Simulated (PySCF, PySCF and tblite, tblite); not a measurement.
# C4H6F2O: telling isomers apart by computed NMR

Aim: see whether computed shieldings tell isomers of C4H6F2O apart.

Computed with tblite 0.8.0 (tight binding) and PySCF 2.14.0 (DFT, with response routines of our own); each step states its level. Atoms count from 0 throughout.

## Step 1: The starting structure

13 atoms, charge 0, multiplicity 1; geometry from: MMFF94s geometry. This is the first candidate.

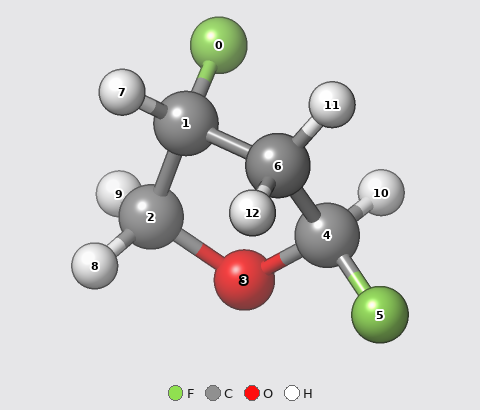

The starting geometry (fluorine green, carbon grey, oxygen red, hydrogen white), atoms numbered.

## Step 2: GFN2-xTB relaxation, isomer A, conformer 1

Job settings and geometry (Å):

```
{"job": {"xc": "GFN2-xTB", "basis": "xTB", "kind": "relax"}, "charge": 0, "multiplicity": 1}
F      0.423600    -1.259800    -1.443000
C      0.559500    -0.884600    -0.148800
C      1.282200     0.445600    -0.076500
O      0.260400     1.473900    -0.180600
C     -1.010400     0.809000    -0.131200
F     -1.822700     1.516200     0.683500
C     -0.788200    -0.569600     0.418200
H      1.102900    -1.686100     0.382200
H      1.790000     0.583300     0.879000
H      1.983200     0.581100    -0.892300
H     -1.441700     0.801000    -1.147200
H     -1.575600    -1.271900     0.112200
H     -0.767500    -0.537700     1.526800
```

Started as:

```console
$ OMP_NUM_THREADS=1 python ens_run.py task.json out
```

This one command runs the whole study; its stages follow in the order run.

What it wrote:

```text
step      E/eV     max force
  0    -684.57793    1.433
  1    -684.65957    0.455
  2    -684.66825    0.273
  3    -684.67410    0.235
  4    -684.68297    0.253
  5    -684.68705    0.169
  6    -684.68905    0.131
  7    -684.69039    0.122
  8    -684.69192    0.119
  9    -684.69363    0.148
 10    -684.69587    0.160
 11    -684.69924    0.219
 12    -684.70451    0.288
 13    -684.71158    0.273
 14    -684.71921    0.234
 15    -684.72644    0.238
 16    -684.73371    0.302
 17    -684.74272    0.343
 18    -684.75245    0.316
 19    -684.76093    0.337
 20    -684.76454    0.489
 21    -684.77527    0.355
 22    -684.78385    0.309
 23    -684.79508    0.213
 24    -684.80318    0.273
 25    -684.81244    0.252
 26    -684.82038    0.230
 27    -684.81721    0.474
 28    -684.83067    0.136
 29    -684.83322    0.112
 30    -684.83641    0.138
 31    -684.83743    0.146
 32    -684.83937    0.112
 33    -684.84002    0.061
 34    -684.84055    0.060
 35    -684.84108    0.056
 36    -684.84182    0.076
 37    -684.84264    0.085
 38    -684.84341    0.071
 39    -684.84406    0.066
 40    -684.84467    0.068
 41    -684.84537    0.070
 42    -684.84626    0.086
 43    -684.84734    0.089
 44    -684.84853    0.100
 45    -684.84987    0.087
 46    -684.85136    0.104
 47    -684.85276    0.112
 48    -684.85401    0.095
 49    -684.85502    0.082
 50    -684.85602    0.070
 51    -684.85689    0.075
 52    -684.85792    0.061
 53    -684.85837    0.044
 54    -684.85851    0.043
 55    -684.85865    0.023
 56    -684.85865    0.023
 57    -684.85868    0.021
 58    -684.85874    0.017
 59    -684.85876    0.013
 60    -684.85878    0.009
 61    -684.85879    0.009
 62    -684.85880    0.007
 63    -684.85881    0.005
 64    -684.85881    0.004
```

Gain 0.281 eV; displacement 0.61 Å root mean square.

## Step 3: Shieldings, isomer A, conformer 1: CAM-B3LYP/pcSseg-1

Job settings and geometry (Å):

```
{"job": {"xc": "CAM-B3LYP", "basis": "pcSseg-1", "kind": "nmr", "pop": true}, "charge": 0, "multiplicity": 1}
F      0.898217    -1.763530    -0.978518
C      0.624487    -0.890336     0.051078
C      1.212910     0.497182    -0.252586
O      0.122711     1.311091    -0.660754
C     -0.999233     0.877496    -0.009298
F     -1.062281     1.449076     1.258356
C     -0.884854    -0.642130     0.153163
H      1.058433    -1.342422     0.946999
H      1.681891     0.920149     0.642366
H      1.931386     0.465579    -1.071707
H     -1.889987     1.232497    -0.536567
H     -1.392866    -1.152095    -0.663559
H     -1.305202    -0.962072     1.103300
```

What it wrote:

```text
coarse grid: 11328 points
cycle   1  E = -430.5328078878  dE =  1.187e+00  |g| = 9.139e-01  |ddm| = 3.107e+00
cycle   2  E = -430.4701987514  dE =  6.261e-02  |g| = 1.165e+00  |ddm| = 1.080e+00
cycle   3  E = -430.6734941214  dE = -2.033e-01  |g| = 5.228e-02  |ddm| = 6.007e-01
cycle   4  E = -430.6739147428  dE = -4.206e-04  |g| = 2.768e-02  |ddm| = 4.567e-02
cycle   5  E = -430.6740602989  dE = -1.456e-04  |g| = 7.712e-03  |ddm| = 2.144e-02
cycle   6  E = -430.6740693894  dE = -9.090e-06  |g| = 2.515e-03  |ddm| = 5.642e-03
final grid: 111480 points
cycle   7  E = -430.7488169479  dE = -3.001e-05  |g| = 5.720e-03  |ddm| = 1.443e-02
cycle   8  E = -430.7488145361  dE =  2.412e-06  |g| = 7.174e-03  |ddm| = 6.877e-03
cycle   9  E = -430.7488225518  dE = -8.016e-06  |g| = 3.678e-04  |ddm| = 3.511e-03
cycle  10  E = -430.7488225731  dE = -2.133e-08  |g| = 1.865e-04  |ddm| = 4.024e-04
cycle  11  E = -430.7488225803  dE = -7.211e-09  |g| = 4.339e-05  |ddm| = 1.706e-04
cycle  12  E = -430.7488225806  dE = -2.557e-10  |g| = 1.688e-05  |ddm| = 2.966e-05
converged SCF energy = -430.7488225806

GIAO shielding tensors (ppm)
atom      isotropic    diamagn.    paramagn.     s11        s22        s33       span
  0 F      370.033     473.154    -103.121    326.062    379.995    404.043     77.982
  1 C       87.596     244.700    -157.104     50.316     78.647    133.824     83.508
  2 C      104.499     245.056    -140.556     65.274    103.218    145.006     79.732
  3 O      227.372     397.415    -170.042    165.325    208.912    307.879    142.553
  4 C       64.610     242.281    -177.671     37.310     67.929     88.590     51.280
  5 F      311.300     475.862    -164.562    199.063    365.257    369.579    170.516
  6 C      136.742     249.916    -113.174    115.459    132.232    162.536     47.078
  7 H       26.224      29.505      -3.281     22.733     26.472     29.467      6.734
  8 H       27.286      29.228      -1.942     22.982     26.464     32.412      9.431
  9 H       27.203      28.439      -1.236     23.438     26.210     31.962      8.524
 10 H       25.513      28.158      -2.645     22.227     24.679     29.633      7.406
 11 H       29.347      29.810      -0.463     25.667     28.040     34.332      8.665
 12 H       29.077      29.587      -0.510     25.495     27.725     34.010      8.515
```

Run time: 20 s. Hardware: 1 thread of Arm Neoverse V1, shared host.

This run: HOMO -10.01 eV, LUMO 2.20 eV; dipole 1.19 D.

## Step 4: Couplings, isomer A, conformer 1: B3LYP/pcJ-1+6-31G*

The job, as its differences from that of step 3:

```diff
@@ -1,2 +1,2 @@
-{"job": {"xc": "CAM-B3LYP", "basis": "pcSseg-1", "kind": "nmr", "pop": true}, "charge": 0, "multiplicity": 1}
+{"job": {"xc": "B3LYP", "basis": {"default": "6-31G*", "H": "pcJ-1", "F": "pcJ-1"}, "nuclei": ["H", "F", "P", "Si", "B"], "kind": "j"}, "charge": 0, "multiplicity": 1}
 F      0.898217    -1.763530    -0.978518
```

What it wrote:

```text
coarse grid: 11328 points
cycle   1  E = -430.8410189485  dE =  9.746e-01  |g| = 8.688e-01  |ddm| = 3.124e+00
cycle   2  E = -430.6896131539  dE =  1.514e-01  |g| = 1.323e+00  |ddm| = 1.303e+00
cycle   3  E = -430.9644727884  dE = -2.749e-01  |g| = 8.722e-02  |ddm| = 8.242e-01
cycle   4  E = -430.9657512291  dE = -1.278e-03  |g| = 4.574e-02  |ddm| = 9.679e-02
cycle   5  E = -430.9661719658  dE = -4.207e-04  |g| = 9.526e-03  |ddm| = 3.594e-02
cycle   6  E = -430.9661826313  dE = -1.067e-05  |g| = 4.522e-03  |ddm| = 7.988e-03
cycle   7  E = -430.9661862055  dE = -3.574e-06  |g| = 4.391e-04  |ddm| = 3.142e-03
final grid: 111480 points
cycle   8  E = -430.9454887309  dE = -9.662e-05  |g| = 8.252e-03  |ddm| = 2.181e-02
cycle   9  E = -430.9454743336  dE =  1.440e-05  |g| = 1.253e-02  |ddm| = 1.319e-02
cycle  10  E = -430.9455015467  dE = -2.721e-05  |g| = 8.289e-04  |ddm| = 7.502e-03
cycle  11  E = -430.9455016568  dE = -1.101e-07  |g| = 2.957e-04  |ddm| = 7.988e-04
cycle  12  E = -430.9455016733  dE = -1.655e-08  |g| = 4.545e-05  |ddm| = 2.349e-04
cycle  13  E = -430.9455016736  dE = -2.901e-10  |g| = 2.294e-05  |ddm| = 4.682e-05
converged SCF energy = -430.9455016736

Indirect spin-spin couplings (Hz)
  i      j    bonds     total        FC       PSO       DSO        SD
  0 F    5 F    4      6.122     5.070     4.124    -1.222    -1.850
  0 F    7 H    2     64.363    60.899     8.138    -0.842    -3.832
  0 F    8 H    3     31.271    32.346     0.775    -1.595    -0.255
  0 F    9 H    3     27.638    27.020     0.605     0.586    -0.574
  0 F   11 H    3     37.060    36.875     0.260     0.758    -0.833
  0 F   12 H    3     13.871    14.155     1.330    -1.301    -0.313
  5 F    8 H    4      2.904     2.342     0.212     0.563    -0.213
  5 F    9 H    4     -0.760    -0.370     1.452    -1.722    -0.120
  5 F   10 H    2     68.255    71.073     1.761    -0.718    -3.862
  5 F   11 H    3     29.838    31.455     0.302    -1.704    -0.216
  5 F   12 H    3     16.203    15.986     0.339     0.663    -0.785
  7 H    8 H    3      6.286     6.024    -0.514     0.775         -
  7 H    9 H    3      0.452     0.955     1.013    -1.516         -
  7 H   10 H    4     -1.116    -0.454     1.415    -2.078         -
  7 H   11 H    3      2.154     2.841     1.331    -2.018         -
  7 H   12 H    3      8.944     8.757    -0.486     0.672         -
  8 H    9 H    2    -11.711   -11.286     1.558    -1.983         -
  8 H   10 H    4     -1.503    -0.742     1.542    -2.303         -
  8 H   11 H    4     -1.135    -0.462     1.451    -2.124         -
  8 H   12 H    4     -0.674    -0.382     0.543    -0.835         -
  9 H   10 H    4     -0.879    -0.234     1.349    -1.993         -
  9 H   11 H    4      0.510     0.928     0.881    -1.298         -
  9 H   12 H    4     -1.413    -0.741     1.451    -2.123         -
 10 H   11 H    3      5.318     5.154    -0.341     0.504         -
 10 H   12 H    3     -0.218     0.195     0.859    -1.273         -
 11 H   12 H    2    -15.822   -15.473     1.617    -1.966         -
```

Wall time 25 s (1 thread of Arm Neoverse V1, shared host).

Key values: HOMO -8.08 eV, LUMO 1.22 eV; dipole 1.03 D.

## Step 5: The ensemble, isomer A: properties at CAM-B3LYP/pcSseg-1

Job settings and geometry (Å):

```
{"job": {"study": "conf", "smiles": "F[C@H]1CO[C@H](F)C1", "search": {"seed": 8437, "n_embed": 60, "ff_keep": 14, "window": 2.5, "nmax": 6, "temps": [250, 298.15, 350], "t_ref": 298.15, "order": 0.002}, "level": {"nmr": {"xc": "CAM-B3LYP", "basis": "pcSseg-1"}, "j": {"xc": "B3LYP", "basis": {"default": "6-31G*", "H": "pcJ-1", "F": "pcJ-1"}, "nuclei": ["H", "F", "P", "Si", "B"]}}, "kind": "conf"}, "charge": 0, "multiplicity": 1}
F      0.898217    -1.763530    -0.978518
C      0.624487    -0.890336     0.051078
C      1.212910     0.497182    -0.252586
O      0.122711     1.311091    -0.660754
C     -0.999233     0.877496    -0.009298
F     -1.062281     1.449076     1.258356
C     -0.884854    -0.642130     0.153163
H      1.058433    -1.342422     0.946999
H      1.681891     0.920149     0.642366
H      1.931386     0.465579    -1.071707
H     -1.889987     1.232497    -0.536567
H     -1.392866    -1.152095    -0.663559
H     -1.305202    -0.962072     1.103300
```

What it wrote:

```text
conformer  sym    E(xTB)   E(DFT)   G(298.15 K)  weight  dipole/D
    1     C1      0.000    0.000    0.000   1.0000    1.192

mean shielding (ppm) by class
class atoms           250 K   298.15 K      350 K
  0 F  0            370.033    370.033    370.033
  1 C  1             87.596     87.596     87.596
  2 C  2            104.499    104.499    104.499
  3 O  3            227.372    227.372    227.372
  4 C  4              64.61      64.61      64.61
  5 F  5              311.3      311.3      311.3
  6 C  6            136.742    136.742    136.742
  7 H  7             26.224     26.224     26.224
  8 H  8             27.286     27.286     27.286
  9 H  9             27.203     27.203     27.203
 10 H  10            25.513     25.513     25.513
 11 H  11            29.347     29.347     29.347
 12 H  12            29.077     29.077     29.077
```

The search (ETKDG and KDG, MMFF94s, GFN2-xTB) embedded 60 structures, kept 2 distinct ones after the force field and 1 after xTB; 1 was carried on (window 2.5 kcal/mol at the search's own energies). Energies: CAM-B3LYP/pcSseg-1 with D3(BJ).

Conformer by conformer (298 K):

```
no.  group  mirror pair  ΔE xTB  ΔE DFT    ΔG  weight (%)  μ (D)     A, B, C (GHz)
  1     C1           no    0.00    0.00  0.00       100.0   1.19  5.39, 2.04, 1.75
```

Energies in kcal/mol. ΔG holds xTB vibrations and rotation, symmetry numbers and mirror pairs.

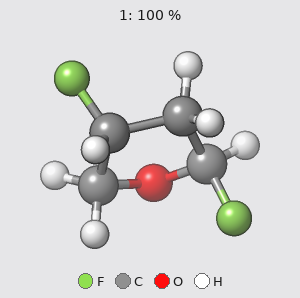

The one conformer.

Shifts against references run at the same level (19F CFCl3 183.2, 1H TMS 31.78, 17O H2O 340.2, 13C TMS 185.1 ppm of shielding), by class of atoms, at 298 K:

```
atoms                              environment  average
   C4                 sp3 CH bonded to F and O    120.5
   C1                       sp3 CH bonded to F     97.5
   C2                      sp3 CH2 bonded to O     80.6
   C6                        sp3 CH2 in a ring     48.4
  H10  hydrogen on an sp3 CH bonded to F and O     6.26
   H7        hydrogen on an sp3 CH bonded to F     5.55
   H9       hydrogen on an sp3 CH2 bonded to O     4.57
   H8       hydrogen on an sp3 CH2 bonded to O     4.49
  H12         hydrogen on an sp3 CH2 in a ring     2.70
  H11         hydrogen on an sp3 CH2 in a ring     2.43
   F5                fluorine on an sp3 carbon   -128.1
   F0                fluorine on an sp3 carbon   -186.8
   O3                             ether oxygen    112.8
```

Couplings (Hz, B3LYP/pcJ-1+6-31G*; one pair named for each class), from conformers that hold 100 % of the weight:

```
   pair  bonds  average
 F5–H10      2     68.3
  F0–H7      2     64.4
H11–H12      2    -15.8
  H8–H9      2    -11.7
 F0–H11      3     37.1
  F0–H8      3     31.3
 F5–H11      3     29.8
  F0–H9      3     27.6
 F5–H12      3     16.2
 F0–H12      3     13.9
 H7–H12      3      8.9
  H7–H8      3      6.3
  F0–F5      4      6.1
  F5–H8      4      2.9
 H8–H10      4     -1.5
 H9–H12      4     -1.4
 H8–H11      4     -1.1
 H7–H10      4     -1.1
 H9–H10      4     -0.9
  F5–H9      4     -0.8
```

Effective distances for nuclear Overhauser effects, ⟨r⁻⁶⟩^(−1/6) over all pairs of two classes (Å): H11···H12 1.78; H8···H9 1.79; H7···H8 2.37; H7···H12 2.40; H10···H11 2.44; H10···H12 2.80; H7···H9 2.85; H7···H11 2.94.

## Step 6: GFN2-xTB relaxation, isomer B, conformer 1

Job settings and geometry (Å):

```
{"job": {"xc": "GFN2-xTB", "basis": "xTB", "kind": "relax"}, "charge": 0, "multiplicity": 1}
F      0.508100     1.692200    -0.811300
C      0.632800     0.801100     0.191600
C      1.209000    -0.503900    -0.345700
O      0.093300    -1.376300    -0.610000
C     -1.102500    -0.672800    -0.278600
F     -1.547300    -0.112400    -1.441600
C     -0.724900     0.408400     0.697700
H      1.282800     1.259800     0.964300
H      1.762800    -0.355300    -1.276600
H      1.840100    -0.996400     0.388400
H     -1.872400    -1.356900     0.082300
H     -0.646300    -0.024400     1.708600
H     -1.440100     1.237600     0.713100
```

What it wrote:

```text
step      E/eV     max force
  0    -684.63064    1.508
  1    -684.70592    0.510
  2    -684.71769    0.302
  3    -684.72713    0.309
  4    -684.73546    0.229
  5    -684.73900    0.151
  6    -684.74128    0.103
  7    -684.74324    0.160
  8    -684.74479    0.124
  9    -684.74589    0.107
 10    -684.74694    0.105
 11    -684.74852    0.154
 12    -684.75104    0.211
 13    -684.75456    0.189
 14    -684.75878    0.161
 15    -684.76339    0.173
 16    -684.76791    0.215
 17    -684.77283    0.223
 18    -684.77964    0.160
 19    -684.78664    0.203
 20    -684.79088    0.197
 21    -684.79384    0.206
 22    -684.79930    0.141
 23    -684.80243    0.151
 24    -684.80456    0.129
 25    -684.80642    0.108
 26    -684.80844    0.158
 27    -684.81050    0.195
 28    -684.81203    0.189
 29    -684.81353    0.148
 30    -684.81469    0.104
 31    -684.81595    0.111
 32    -684.81729    0.137
 33    -684.81852    0.102
 34    -684.81924    0.074
 35    -684.81973    0.072
 36    -684.82027    0.093
 37    -684.82067    0.063
 38    -684.82094    0.030
 39    -684.82094    0.030
 40    -684.82100    0.024
 41    -684.82113    0.020
 42    -684.82116    0.017
 43    -684.82119    0.015
 44    -684.82121    0.013
 45    -684.82122    0.009
 46    -684.82123    0.007
 47    -684.82123    0.007
 48    -684.82124    0.008
 49    -684.82125    0.008
 50    -684.82126    0.007
 51    -684.82126    0.008
 52    -684.82127    0.009
 53    -684.82128    0.009
 54    -684.82128    0.007
 55    -684.82129    0.006
 56    -684.82129    0.005
 57    -684.82130    0.005
 58    -684.82130    0.005
 59    -684.82130    0.004
 60    -684.82131    0.003
```

The energy fell by 0.191 eV, and the atoms moved 0.48 Å (root mean square).

## Step 7: Shieldings, isomer B, conformer 1: CAM-B3LYP/pcSseg-1

Job settings and geometry (Å):

```
{"job": {"xc": "CAM-B3LYP", "basis": "pcSseg-1", "kind": "nmr", "pop": false}, "charge": 0, "multiplicity": 1}
F      0.977312     1.918852    -0.269511
C      0.718749     0.739130     0.383193
C      1.159338    -0.458769    -0.477946
O      0.156487    -1.445027    -0.299171
C     -1.048928    -0.801201    -0.169013
F     -1.573867    -0.522075    -1.420626
C     -0.789069     0.519202     0.569366
H      1.257391     0.796214     1.334108
H      1.209117    -0.141982    -1.527000
H      2.109682    -0.896622    -0.177180
H     -1.767737    -1.474141     0.309681
H     -1.061796     0.436771     1.618293
H     -1.351066     1.330134     0.108078
```

What it wrote:

```text
coarse grid: 11328 points
cycle   1  E = -430.5327681626  dE =  1.190e+00  |g| = 9.050e-01  |ddm| = 3.116e+00
cycle   2  E = -430.4751715980  dE =  5.760e-02  |g| = 1.143e+00  |ddm| = 1.059e+00
cycle   3  E = -430.6706880677  dE = -1.955e-01  |g| = 5.127e-02  |ddm| = 5.860e-01
cycle   4  E = -430.6711019253  dE = -4.139e-04  |g| = 2.516e-02  |ddm| = 4.366e-02
cycle   5  E = -430.6712292861  dE = -1.274e-04  |g| = 6.826e-03  |ddm| = 2.114e-02
cycle   6  E = -430.6712376168  dE = -8.331e-06  |g| = 2.029e-03  |ddm| = 5.085e-03
final grid: 111480 points
cycle   7  E = -430.7468613321  dE = -3.238e-05  |g| = 6.154e-03  |ddm| = 1.499e-02
cycle   8  E = -430.7468585181  dE =  2.814e-06  |g| = 7.791e-03  |ddm| = 7.738e-03
cycle   9  E = -430.7468676170  dE = -9.099e-06  |g| = 3.340e-04  |ddm| = 3.907e-03
cycle  10  E = -430.7468676348  dE = -1.780e-08  |g| = 1.796e-04  |ddm| = 3.835e-04
cycle  11  E = -430.7468676413  dE = -6.500e-09  |g| = 3.148e-05  |ddm| = 1.407e-04
cycle  12  E = -430.7468676415  dE = -1.453e-10  |g| = 1.674e-05  |ddm| = 3.029e-05
converged SCF energy = -430.7468676415

GIAO shielding tensors (ppm)
atom      isotropic    diamagn.    paramagn.     s11        s22        s33       span
  0 F      386.132     472.411     -86.279    374.112    384.797    399.486     25.374
  1 C       88.777     244.273    -155.495     46.284     80.802    139.246     92.962
  2 C      107.463     245.597    -138.135     67.321    103.270    151.797     84.476
  3 O      226.842     397.487    -170.645    165.021    198.275    317.229    152.208
  4 C       66.297     241.393    -175.096     38.636     70.098     90.157     51.521
  5 F      310.882     475.362    -164.481    204.481    356.383    371.780    167.299
  6 C      137.563     250.240    -112.678    106.218    145.617    160.853     54.635
  7 H       26.285      29.441      -3.157     23.344     25.800     29.710      6.366
  8 H       27.337      29.181      -1.844     23.903     26.385     31.722      7.818
  9 H       27.265      28.687      -1.422     23.483     26.381     31.930      8.447
 10 H       25.742      28.210      -2.469     22.419     24.663     30.142      7.723
 11 H       29.233      30.064      -0.831     25.311     27.927     34.462      9.151
 12 H       29.217      29.426      -0.208     26.050     27.736     33.866      7.815
```

Wall time 18 s (1 thread of Arm Neoverse V1, shared host).

Key values: HOMO -10.02 eV, LUMO 1.92 eV; dipole 2.48 D.

[end of part 1 of 2]
